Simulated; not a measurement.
**KCaF3 (model cell, started as cubic perovskite with Ca in the octahedra): a soft mode frozen in**

Which phase does KCaF3 (model cell, started as cubic perovskite with Ca in the octahedra) fall into along its unstable mode, and how much energy does it gain?

Main program and level: unnamed code; DFT LDA, scalar-relativistic, plane waves, PAW.

The structure was built from a prototype and need not be the compound's stable phase.

### Step 1. Set-up

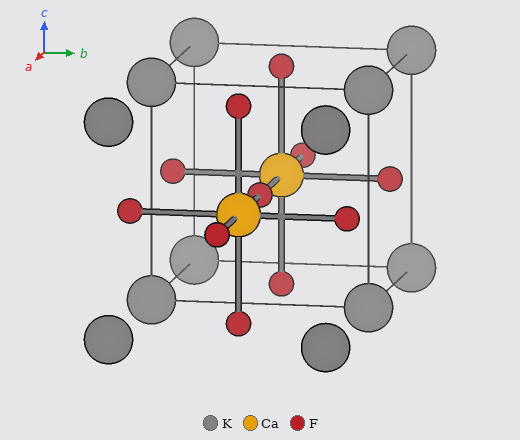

Start, viewed slightly off an axis; potassium grey, calcium orange, fluorine red. 2×1×1 cells are drawn. Some periodic images of atoms are drawn too.

### Step 2. Response at finite wavevector

The cell comes from relaxations at this level that are not shown. Stability and thermal properties need the whole zone. Linear response on a 4×4×4 q mesh gives force constants as far as a supercell of that size would, and the tensors from the zone-centre run are typed in so that the long-range dipole term is interpolated apart.

Input file input.yaml:

```yaml
crystal:
  lattice:
    - [4.3207109843, 0.0, 0.0]
    - [0.0, 4.3207109843, 0.0]
    - [0.0, 0.0, 4.3207109843]
  atoms:
    - { symbol: K, position: [0.0, 0.0, 0.0] }
    - { symbol: Ca, position: [0.5, 0.5, 0.5] }
    - { symbol: F, position: [0.5, 0.5, 0.0] }
    - { symbol: F, position: [0.5, 0.0, 0.5] }
    - { symbol: F, position: [0.0, 0.5, 0.5] }
kpoints:
  mp_grid: { grid: [8, 8, 8] }
hamiltonian:
  xc: lda
scf:
  occupations: { method: fixed }
output:
  eigenvalues: true
phonons:
  method: dfpt
  qmesh: [4, 4, 4]
  temperatures: { t_max: 1000, t_step: 50 }
  qpath:
    path:
      - [[0.0, 0.0, 0.0], [0.0, 0.5, 0.0], [0.5, 0.5, 0.0], [0.0, 0.0, 0.0], [0.5, 0.5, 0.5], [0.0, 0.5, 0.0]]
      - [[0.5, 0.5, 0.5], [0.5, 0.5, 0.0]]
    npoints: 10
  non_analytic_term:
    high_frequency_dielectric_tensor: [[2.1384, 0.0, 0.0], [0.0, 2.1384, 0.0], [0.0, 0.0, 2.1384]]
    born_effective_charges:
      - { species: K, tensor: [[1.1867, 0.0, 0.0], [0.0, 1.1867, 0.0], [0.0, 0.0, 1.1867]] }
      - { species: Ca, tensor: [[2.343, 0.0, 0.0], [0.0, 2.343, 0.0], [0.0, 0.0, 2.343]] }
      - { species: F, tensor: [[-0.9112, 0.0, 0.0], [0.0, -0.9112, 0.0], [0.0, 0.0, -1.7073]] }
      - { species: F, tensor: [[-0.9112, 0.0, 0.0], [0.0, -1.7073, 0.0], [0.0, 0.0, -0.9112]] }
      - { species: F, tensor: [[-1.7073, 0.0, 0.0], [0.0, -0.9112, 0.0], [0.0, 0.0, -0.9112]] }
    source: "zone-centre run at this cell"
```

On the command line:

```console
> dft run input.yaml --threads 4 --pin off --max-ram 14336MiB --backend cpu --events-out ev --progress --plain --runs-dir out
```

Numbers of over 12 decimals in the logs are rounded to 6 here.

The log of the run:

```text
Engine: dft, aarch64-unknown-linux-gnu
Pseudopotentials: kind: paw
Pseudopotential: K, paw, valence charge 9, recommended cutoff 420 eV (normal), K.paw
Pseudopotential: Ca, paw, valence charge 10, recommended cutoff 420 eV (normal), Ca.paw
Pseudopotential: F, paw, valence charge 7, recommended cutoff 420 eV (normal), F.paw
Functional definition: SPW92
  exchange = slater_x
  correlation = pw_c
Crystal: 5 atoms, lattice volume = 80.661 Å³
Basis set: ecut = 420 eV, 1575 PW (Γ), exchange–correlation on 60×60×60 points (8 copies of the dense FFT grid, shifted against one another)
Bands: 25, of which v1, the nominal top of the filled ones, is band 20 counted from 1 (19 counted from 0)
Symmetry: 48 space group operations
k-points: 35 of 512
Non-local potential: K, projectors of the file, l = 0: 3, l = 1: 2, l = 2: 2
Non-local potential: Ca, projectors of the file, l = 0: 3, l = 1: 2, l = 2: 2
Non-local potential: F, projectors of the file, l = 0: 2, l = 1: 2, l = 2: 1
PAW form: soft (Blöchl's): semilocal exchange-correlation on the pseudo side does not see the compensation charge
PAW frozen core: K, regenerated for the run's functional, and the local potential with it (the file was generated under x = pbe(κ = 0.804, μ = 0.219515), c = pbe(β = 0.066725))
PAW frozen core: Ca, regenerated for the run's functional, and the local potential with it (the file was generated under x = pbe(κ = 0.804, μ = 0.219515), c = pbe(β = 0.066725))
PAW frozen core: F, regenerated for the run's functional, and the local potential with it (the file was generated under x = pbe(κ = 0.804, μ = 0.219515), c = pbe(β = 0.066725))
PAW one-centre angular grid: K, 110 points (default); XC on 64 Gauss nodes
PAW one-centre angular grid: Ca, 110 points (default); XC on 64 Gauss nodes
PAW one-centre angular grid: F, 110 points (default); XC on 64 Gauss nodes
Initial density: superposition of atomic densities (neutral atoms: chi_scale 0, normalization atom), corrected by the library's trained network
Initial wavefunctions: pseudopotential atomic-orbital guess
Functional: x = slater, c = lda
SCF iter   1: F=—  HF=-5659.179344 eV  |F-HF|=—  |Δ(HF+E_count)|=         —  Δρ=1.76e-2  dr2=1.82e-1  ethr=1.77e-3  ⟨swp⟩=4.9  Hψ=3515  notcnv=0  defer=71
preconditioner: auto → Resta (q_TF=auto, 2.427 Å⁻¹)  ε∞=3.0  [insulator: Δε(μ)=6.017 eV  Ē_g=18.187 eV  n_scr=18 (ndim 8)  ℏωp=25.5 eV  f_vac=0.081  ε∞_Penn≈3.0]
SCF iter   2: F=—  HF=-5659.130656 eV  |F-HF|=—  |Δ(HF+E_count)|=   4.87e-2  Δρ=5.79e-3  dr2=9.38e-3  ethr=4.55e-4  ⟨swp⟩=2.1  Hψ=1670  notcnv=0  defer=80
SCF iter   3: F=—  HF=-5659.127930 eV  |F-HF|=—  |Δ(HF+E_count)|=   2.73e-3  Δρ=2.15e-3  dr2=2.10e-3  ethr=2.35e-5  ⟨swp⟩=2.1  Hψ=1338  notcnv=0  defer=97
SCF iter   4: F=—  HF=-5659.127330 eV  |F-HF|=—  |Δ(HF+E_count)|=   5.99e-4  Δρ=3.80e-4  dr2=8.17e-5  ethr=5.26e-6  ⟨swp⟩=3.1  Hψ=1526  notcnv=0  defer=99
SCF iter   5: F=—  HF=-5659.127320 eV  |F-HF|=—  |Δ(HF+E_count)|=   1.06e-5  Δρ=4.12e-5  dr2=1.34e-6  ethr=2.04e-7  ⟨swp⟩=2.0  Hψ=1518  notcnv=0  defer=80
SCF iter   6: F=—  HF=-5659.127319 eV  |F-HF|=—  |Δ(HF+E_count)|=   8.58e-7  Δρ=4.61e-6  dr2=2.55e-8  ethr=3.35e-9  ⟨swp⟩=2.2  Hψ=1398  notcnv=0  defer=48
SCF iter   7: F=—  HF=-5659.127319 eV  |F-HF|=—  |Δ(HF+E_count)|=   2.07e-9  Δρ=1.01e-6  dr2=1.51e-9  ethr=6.37e-11  ⟨swp⟩=2.9  Hψ=1608  notcnv=0  defer=48
SCF iter   8: F=—  HF=-5659.127319 eV  |F-HF|=—  |Δ(HF+E_count)|=  1.82e-10  Δρ=3.25e-7  dr2=5.63e-11  ethr=3.77e-12  ⟨swp⟩=2.0  Hψ=1242  notcnv=0  defer=48
SCF iter   9: F=-5659.127319 eV  HF=-5659.127319 eV  |F-HF|=0.00e0  |Δ(HF+E_count)|=  3.64e-12  Δρ=3.32e-8  dr2=6.85e-13  ethr=1.00e-12  ⟨swp⟩=11.6  Hψ=5821  notcnv=0
SCF 1 converged in 9 iterations: F = -5659.127319 eV  dr2 = 6.85e-13
  greatest PAW one-centre occupation: 0.996 electrons in one spin orbital (limit 2), on the Ca atom at site 1 (counted from 0), in its partial waves of l = 0
NSCF: frozen V_eff on 35 k-points
NSCF: frozen V_eff on 125 k-points
DFPT response loops at q = (0, 0, 0) (fractional): preconditioner auto → none (the input reference at scf.mixing.eps_inf says where Resta's filter doesn't serve); β = 0.50; Broyden in place of MSR1
NSCF: frozen V_eff on 400 k-points
DFPT response loops at q = (0, 0, 0.25) (fractional): mixed as the last ones told, above
NSCF: frozen V_eff on 250 k-points
DFPT response loops at q = (0, 0, -0.5) (fractional): preconditioner auto → Resta (q_TF=auto, 2.427 Å⁻¹)  ε∞=3.1 (no band partly filled); β = 1.00, the filter's whole step (`scf.mixing.beta` (0.50) is not read by the response loops at its default; to damp them type it under 1.00, their step now; it binds the ground state too); Broyden in place of MSR1
NSCF: frozen V_eff on 640 k-points
DFPT response loops at q = (0, 0.25, 0.25) (fractional): preconditioner auto → none (the input reference at scf.mixing.eps_inf says where Resta's filter doesn't serve); β = 0.50; Broyden in place of MSR1
NSCF: frozen V_eff on 400 k-points
DFPT response loops at q = (0, 0.25, -0.5) (fractional): mixed as the last ones told, above
NSCF: frozen V_eff on 250 k-points
DFPT response loops at q = (0, -0.5, -0.5) (fractional): mixed as the last ones told, above
NSCF: frozen V_eff on 1024 k-points
DFPT response loops at q = (0.25, 0.25, 0.25) (fractional): mixed as the last ones told, above
NSCF: frozen V_eff on 640 k-points
DFPT response loops at q = (0.25, 0.25, -0.5) (fractional): mixed as the last ones told, above
NSCF: frozen V_eff on 400 k-points
DFPT response loops at q = (0.25, -0.5, -0.5) (fractional): mixed as the last ones told, above
NSCF: frozen V_eff on 250 k-points
DFPT response loops at q = (-0.5, -0.5, -0.5) (fractional): mixed as the last ones told, above
SCF converged after 9 iterations
Free energy (F): -5659.127319 eV
Harris-Foulkes:  -5659.127319 eV  (|F-HF|=0.00e0)
Internal energy: -5659.127319 eV  (E = F + TS)
E sigma→0 (E₀):  -5659.127319 eV
Fermi energy:    1.544479 eV
--- Per-component energies (eV) ---
  E_band       = -338.338126
  E_kinetic    = 1151.599570
  E_local      = -3106.111503  (includes V_loc(G=0)·N_el)
  E_nonlocal   = 309.725861
  E_hartree    = 1122.011109
  E_xc         = -504.815399
  E_vxc        = -639.907548  (∫ρ·V_xc dr)
  E_paw        = -2121.684986  (= ΣΔE_a)
  E_vpaw       = -297.672764  (= ΣTr[D̂ρ^β])
  E_aug_tail   = 0.006043  (compensation charges beyond the density's cutoff)
  E_ewald      = -2510.738434
  E_core_change = 0.880421  (= ΣΔE_core)
  E_smearing   = -0.000000  (= −TS)
  E_closure    = -0.000000  (closes the sum)
  Σ components = -5659.127319   (vs F -5659.127319, Δ=0.00e0)
--- Band table (eV; the first three rows and the last of 35) ---
  k-point 0: bands = [... 16 lower, 1.0821, 1.4414, 1.4414, 1.4414, 7.8552, 10.5977, 10.5977, 10.5977, ... 1 higher]
  k-point 1: bands = [... 16 lower, 1.0569, 1.2526, 1.4280, 1.4280, 8.0789, 10.6541, 10.7237, 10.7237, ... 1 higher]
  k-point 2: bands = [... 16 lower, 0.9689, 0.9977, 1.4003, 1.4003, 8.6751, 10.8053, 11.0047, 11.0535, ... 1 higher]
  k-point 34: bands = [... 16 lower, 0.0520, 1.5445, 1.5445, 1.5445, 11.4399, 11.4399, 11.4399, 12.1453, ... 1 higher]
--- Phonons (Γ-DFPT): 4 representative perturbations + reference (Σ response iterations 12) ---
  ASR residual: 1.290e-5 → 0.000e0 eV/Å²; symmetrization residual: 3.597e-6 eV/Å²
  ASR residual per site (eV/Å²): 1.11e-5 1.29e-5 6.21e-6 6.21e-6 6.21e-6
  Γ frequencies (cm⁻¹): -65.61 -65.61 -65.61 -14.95 -14.95 -14.95 0.00 0.00 0.00 173.75 173.75 173.75 471.51 471.51 471.51
--- Phonons (arbitrary-q DFPT): 10 irreducible q on the 4×4×4 mesh ---
  q = [0.0000, 0.0000, 0.0000] (star 1, of the zone-centre solve; hermiticity 6.27e-7, symmetrization 5.91e-13): -65.61 -65.61 -65.61 -14.95 -14.95 -14.95 -0.00 -0.00 0.00 173.75 173.75 173.75 471.51 471.51 471.51
  q = [0.0000, 0.0000, 0.2500] (star 6, 9 solved perturbations in 1560 linear systems a pass and spin channel, the states on 200 of 512 k-point pairs; hermiticity 7.35e-7, symmetrization 1.26e-13): -59.33 -59.33 -18.70 -18.70 36.36 64.12 64.12 92.84 139.47 163.41 163.41 274.80 471.33 471.33 532.46
  q = [0.0000, 0.0000, -0.5000] (star 3, 9 solved perturbations in 975 linear systems a pass and spin channel, the states on 125 of 512 k-point pairs; hermiticity 4.32e-7, symmetrization 1.98e-13): -50.14 -50.14 -28.18 -28.18 53.21 102.21 102.21 112.69 145.22 145.22 148.80 366.33 471.15 471.15 487.63
  q = [0.0000, 0.2500, 0.2500] (star 12, 9 solved perturbations in 2460 linear systems a pass and spin channel, the states on 320 of 512 k-point pairs; hermiticity 6.12e-7, symmetrization 2.90e-14): -78.21 -59.83 -49.86 25.13 58.35 59.42 99.89 112.70 154.10 154.26 251.52 271.00 457.18 471.15 536.12
  q = [0.0000, 0.2500, -0.5000] (star 12, 15 solved perturbations on 200 of 512 k-point pairs; hermiticity 4.30e-7, symmetrization 1.06e-14): -88.43 -55.42 -45.47 -33.26 49.84 94.93 114.27 122.27 138.00 176.94 249.26 353.13 444.48 470.97 513.91
  q = [0.0000, -0.5000, -0.5000] (star 3, 9 solved perturbations in 975 linear systems a pass and spin channel, the states on 125 of 512 k-point pairs; hermiticity 4.87e-7, symmetrization 4.11e-14): -111.33 -71.15 -71.15 30.04 83.53 83.53 125.60 129.42 129.42 197.73 340.02 340.02 428.07 470.79 507.92
  q = [0.2500, 0.2500, 0.2500] (star 8, 4 solved perturbations in 1376 linear systems a pass and spin channel, the states on 512 of 512 k-point pairs; hermiticity 3.91e-7, symmetrization 6.67e-14): -79.54 -72.15 -72.15 -30.73 -30.73 57.89 141.40 141.40 160.77 244.20 244.20 267.64 456.92 456.92 541.06
  q = [0.2500, 0.2500, -0.5000] (star 12, 9 solved perturbations in 2460 linear systems a pass and spin channel, the states on 320 of 512 k-point pairs; hermiticity 3.61e-7, symmetrization 1.19e-13): -92.07 -83.05 -66.46 -47.40 -35.25 42.78 148.70 165.46 180.34 234.80 249.11 343.32 440.07 456.66 528.04
  q = [0.2500, -0.5000, -0.5000] (star 6, 9 solved perturbations in 1560 linear systems a pass and spin channel, the states on 200 of 512 k-point pairs; hermiticity 3.12e-7, symmetrization 2.82e-13): -111.98 -88.01 -88.01 -39.69 -39.69 -25.89 172.37 172.37 195.54 233.63 333.24 333.24 427.93 449.16 524.22
  q = [-0.5000, -0.5000, -0.5000] (star 1, 4 solved perturbations in 350 linear systems a pass and spin channel, the states on 125 of 512 k-point pairs; hermiticity 1.03e-7, symmetrization 1.68e-13): -112.62 -112.62 -112.62 -49.13 -49.13 -49.13 193.81 193.81 193.81 325.95 325.95 325.95 427.79 427.79 523.08
  sum rule: each row above includes the acoustic sum rule's correction from the zone centre's row sums; it moved no ω² by more than (0.30 cm⁻¹)²
  mesh force constants: q→R imaginary residual 7.55e-19; ASR residual 1.290e-5 → 0.000e0 eV/Å²; symmetrization residual 1.066e-14 eV/Å²
  interpolated dispersion: 63 rows × 15 modes
  density of states and harmonic sums: on the 16×16×16 q-mesh, interpolated from the force constants of a 4×4×4 supercell (with the dipole–dipole term of supplied tensors)
  largest difference from the sums on the solved wave vectors: F 9.69e-2 eV, S 1.21e-4 and C_V 2.38e-5 eV/K
  zero-point energy: 0.167737 eV/cell   skipped modes (ω ≤ 0): 686, of them read as no rigid motion or as one in doubt: 683 (4.098e0 modes/cell left out, lowest -112.62 cm⁻¹)   left out of the sums: 2.73e-1 of the cell's modes: C_V's classical limit lies that fraction below 3 k_B per atom; for a crystal, a wire or a layer, F and S can be off by more, and a phonons.interpolated_qmesh denser along its periods is the remedy for the sampling
```

Wall time 12 min (4 threads of Arm Neoverse V1, shared host); peak memory 2.4 GiB.

In the SCF lines HF is the Harris–Foulkes energy and dr2 the Hartree energy of the density residual, in eV; the loop may stop once dr2 is under the threshold and the program's other checks hold. Hψ counts applications of the Hamiltonian.

Numbers from this step:

* gap on the k-mesh: 6.311 eV
* volume per atom: 16.13 Å³
* sum-rule residual before enforcement: 1.29e-5 eV/Å²
* lowest frequency on the path: -112.6 cm⁻¹
* point group: m-3m
* highest frequency on the path or at a solved wavevector: 555.6 cm⁻¹
* highest optical mode at the zone centre (no LO-TO term): 471.5 cm⁻¹
* lowest optical zone-centre mode: -65.61 cm⁻¹
* lowest mode on the q mesh (acoustic modes at Γ apart): -112.6 cm⁻¹

Frequencies (cm⁻¹) solved at each irreducible wavevector; negative means imaginary. Frequencies by wavevector, by row:

```
q in reciprocal lattice units  star  mode 1  mode 2  mode 3  mode 4  mode 13  mode 14  mode 15
                        0 0 0     1   -65.6   -65.6   -65.6   -14.9    471.5    471.5    471.5
                     0 0 0.25     6   -59.3   -59.3   -18.7   -18.7    471.3    471.3    532.5
                     0 0 -0.5     3   -50.1   -50.1   -28.2   -28.2    471.1    471.1    487.6
                  0 0.25 0.25    12   -78.2   -59.8   -49.9    25.1    457.2    471.1    536.1
                  0 0.25 -0.5    12   -88.4   -55.4   -45.5   -33.3    444.5      471    513.9
                  0 -0.5 -0.5     3  -111.3   -71.2   -71.2      30    428.1    470.8    507.9
               0.25 0.25 0.25     8   -79.5   -72.2   -72.2   -30.7    456.9    456.9    541.1
               0.25 0.25 -0.5    12   -92.1     -83   -66.5   -47.4    440.1    456.7      528
               0.25 -0.5 -0.5     6    -112     -88     -88   -39.7    427.9    449.2    524.2
               -0.5 -0.5 -0.5     1  -112.6  -112.6  -112.6   -49.1    427.8    427.8    523.1
```

Interpolated from a 4×4×4 q mesh, with the LO-TO term (at Γ the limit along the path; where Γ stands inside the path, tables give the limit on arrival). The phonon branches at the labelled points (cm⁻¹):

```
    point  branch 1  branch 2  branch 3  branch 4  branch 12  branch 13  branch 14  branch 15
        Γ       -66       -66       -15       -15        212        472        472        556
        X       -50       -50       -28       -28        366        471        471        488
        M      -111       -71       -71        30        340        428        471        508
        Γ       -66       -66       -15       -15        212        472        472        556
        R      -113      -113      -113       -49        326        428        428        523
        X       -50       -50       -28       -28        366        471        471        488
jump to R      -113      -113      -113       -49        326        428        428        523
        M      -111       -71       -71        30        340        428        471        508
```

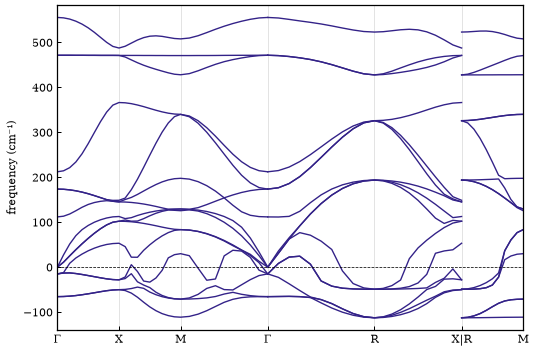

Phonon branches along the path.

Symmetry leaves 10 wavevectors to solve. The lowest mode among them, the acoustic zeros apart, lies at q = (-0.5, -0.5, -0.5) and is imaginary, 112.6i cm⁻¹, so the energy falls along it.

### Step 3. The mode frozen in, largest atomic shift 0 Å

The mode followed lies at q = (-0.5, -0.5, -0.5) with frequency 112.6i cm⁻¹ and is 3-fold degenerate, the softest among the wavevectors solved. At small amplitude the distorted cell has space group no. 167 by a symmetry search on the positions. The undistorted cell that holds it gives the zero of energy on the same k mesh.

System of this step: KCaF3 (model cell, started as cubic perovskite with Ca in the octahedra). The structure is cubic, space group Pm-3m (No. 221). Conventional cell: a = 4.321 Å, b = 4.321 Å, c = 4.321 Å, α = 90.00°, β = 90.00°, γ = 90.00°. Nearest to K lie 12 F at 3.06 Å. Ca has 6 F at 2.16 Å nearest. Nearest to F lie 2 Ca at 2.16 Å and 4 K at 3.06 Å. Farther neighbours and most contacts between anions are not listed.

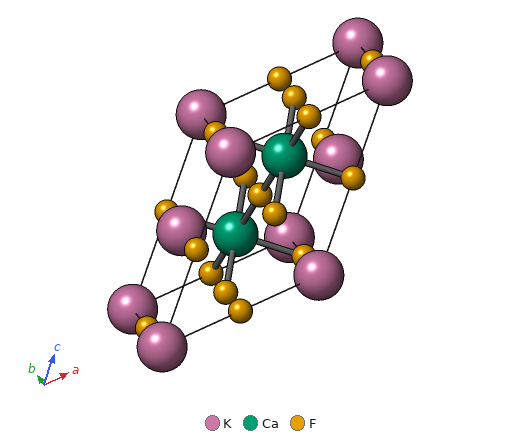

The cell of this step (potassium pink, calcium teal, fluorine orange). Some periodic images of atoms are drawn too.

Input file input.yaml:

```yaml
crystal:
  lattice:
    - [4.3207109843, 4.3207109843, 0.0]
    - [4.3207109843, 0.0, 4.3207109843]
    - [4.3207109843, 0.0, -4.3207109843]
  atoms:
    - { symbol: K, position: [0.0, 0.0, 0.0] }
    - { symbol: K, position: [0.0, 0.5, 0.5] }
    - { symbol: Ca, position: [0.5, 0.25, 0.75] }
    - { symbol: Ca, position: [0.5, 0.75, 0.25] }
    - { symbol: F, position: [0.5, 0.5, 0.5] }
    - { symbol: F, position: [0.5, 0.0, 0.0] }
    - { symbol: F, position: [0.0, 0.0, 0.5] }
    - { symbol: F, position: [0.0, 0.5, 0.0] }
    - { symbol: F, position: [0.5, 0.0, 0.5] }
    - { symbol: F, position: [0.5, 0.5, 0.0] }
kpoints:
  mp_grid: { grid: [6, 6, 6] }
hamiltonian:
  xc: lda
scf:
  occupations: { method: gaussian, width: 0.02 }
output:
  forces: true
  stress: true
  eigenvalues: true
```

The log of the run:

```text
[...]
Crystal: 10 atoms, lattice volume = 161.323 Å³
Basis set: ecut = 420 eV, 3143 PW (Γ)
Bands: 50, of which v1, the nominal top of the filled ones, is band 40 counted from 1 (39 counted from 0)
Symmetry: 96 space group operations
[...]
k-points: 16 of 216
[...]
k-point 0: bands = [... 36 lower, 1.4414, 1.5445, 1.5445, 1.5445, 7.8552, 10.5978, 10.5978, 10.5978, ... 5 higher]
  k-point 1: bands = [... 36 lower, 1.3669, 1.4886, 1.4886, 1.5121, 8.1516, 10.7052, 10.7052, 10.7891, ... 5 higher]
  k-point 2: bands = [... 36 lower, 1.2255, 1.3539, 1.3539, 1.4245, 8.9243, 10.8920, 10.9849, 10.9849, ... 5 higher]
  k-point 15: bands = [... 36 lower, 1.2031, 1.2451, 1.3268, 1.4497, 10.2784, 10.8479, 10.9655, 11.1593, ... 5 higher]
[key lines of the parts left out:]
SCF converged after 7 iterations
Free energy (F): -11318.254412 eV
Fermi energy:    4.699889 eV
P = ⅓ Tr σ = -0.0068 GPa (-0.068 kbar)
```

Elapsed: 2.2 s, on 4 threads; peak memory 0.51 GiB.

This step gave:

```
pressure                         : -0.006801 GPa
energy from the undistorted cell : 0 meV/atom
```

At this level the gap is 6.31 eV on the k-mesh of the self-consistent run, which can miss the band edges.

[end of part 1 of 3]

[Logs are printed without paths, hosts, clocks, repeated set-up lines and the standing remarks that a program may print on its own settings, such as how far it seeks lower states.]

[Hosts, paths, dates, database ids (printed as entryN), source tags and the programs' standing remarks are cut or masked in the printed files.]
